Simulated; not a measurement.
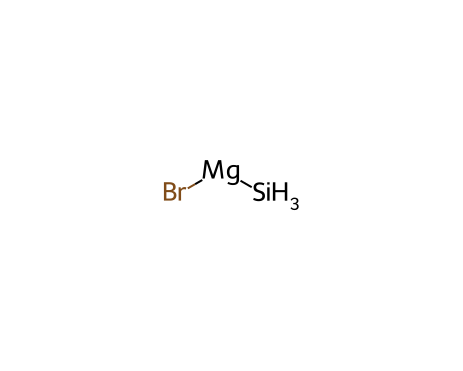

The picture comes from a calculation with the program.

Question: Give its SMILES.

Answer: [SiH3][Mg][Br]

Question: Give the formula, hydrogens included.

Answer: BrH3MgSi.

Timing: the PBE0-D4/def2-TZVP relaxation behind this (6 atoms in its input) took 21 s of wall time on 2 threads of Arm Neoverse V2. The host was shared with other jobs. The program was a development build.
